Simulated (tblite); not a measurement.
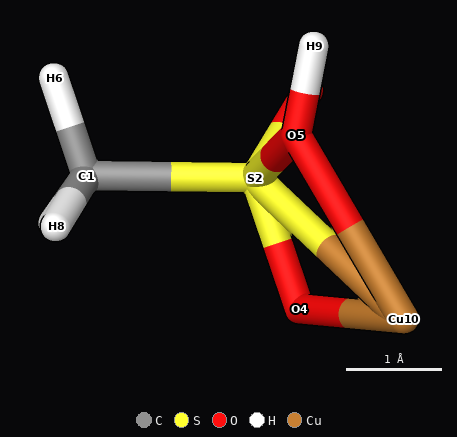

*The structure as given in the input (stick view, seen at a tilt; atoms are numbered from 1 in the order of the input). Sticks mark near contacts.*

# Frequency calculation, with input and output: CH4CuO3S (charge +1)

The run: frequency calculation of CH4CuO3S, charge +1. Method and program: GFN2-xTB harmonic vibrations, gas phase (tblite 0.8.0).

**Output**
```
mode    cm-1     km/mol
  1      54.7      8.53
  2      92.9      0.39
  3     155.8      5.77
  4     197.7      4.07
  5     258.1      3.77
  6     301.9     19.13
  7     331.4     63.54
  8     411.2     24.55
  9     465.9    235.88
 10     514.0    135.49
 11     655.7    147.75
 12     736.9    209.23
 13     847.2      8.33
 14     854.0     95.28
 15     878.5    161.03
 16    1062.7    431.19
 17    1275.8     86.45
 18    1309.1    505.67
 19    1379.0     25.59
 20    1391.2     36.64
 21    3056.5     19.05
 22    3065.7     11.91
 23    3083.6      6.10
 24    3438.4     97.69
ZPE 154.423  H(298)-E 178.245  G(298)-E 67.725 kJ/mol  S 370.69 J/(mol K)
```

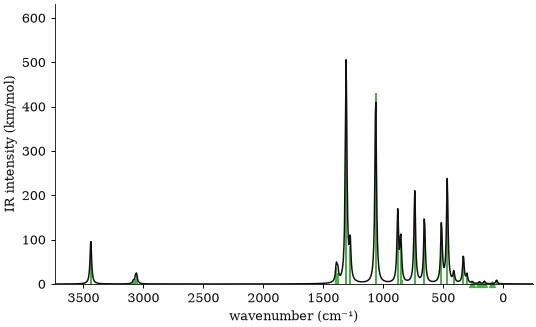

*Harmonic infrared spectrum, unscaled: sticks (degenerate modes added up, dark ones marked on the axis) with a Lorentzian envelope of 16 cm⁻¹ full width, scaled to the tallest stick.*

24 modes from 55 to 3438 cm⁻¹, none imaginary. The strongest line is at 1309 cm⁻¹ (506 km/mol).

The run was set up as follows.

**Input file**
```
{"job": {"kind": "ir", "xc": "GFN2-xTB", "basis": "xTB"}, "charge": 1, "multiplicity": 1}
C     -1.132649    -0.295213     0.137164
S      0.500328     0.334168    -0.172446
O      1.011211     1.121065     0.879280
O      0.578543     0.830282    -1.540451
O      1.428604    -1.022799    -0.311178
H     -1.184656    -0.669075     1.152711
H     -1.828418     0.527025     0.010506
H     -1.336087    -1.074255    -0.586022
H      1.883341    -1.342985     0.481491
Cu     1.989269    -0.206560    -2.315860
```

The first line tells a small driver script what to run in tblite; the rest is the geometry in Å.

Launch command:
```bash
OMP_NUM_THREADS=1 python <driver script> task.json out
```

**Results in brief**

```tsv
quantity	value
outcome	converged
total energy	−628.7842 eV
zero-point energy	36.9080 kcal/mol
hardware	1 CPU thread, shared host
peak memory	0.4 GiB
```

Timing: the GFN2-xTB harmonic vibrations run behind this (10 atoms in its input) took 0.16 s of wall time on one thread of AMD EPYC 9R45. The machine was shared with other jobs, which can slow a run.
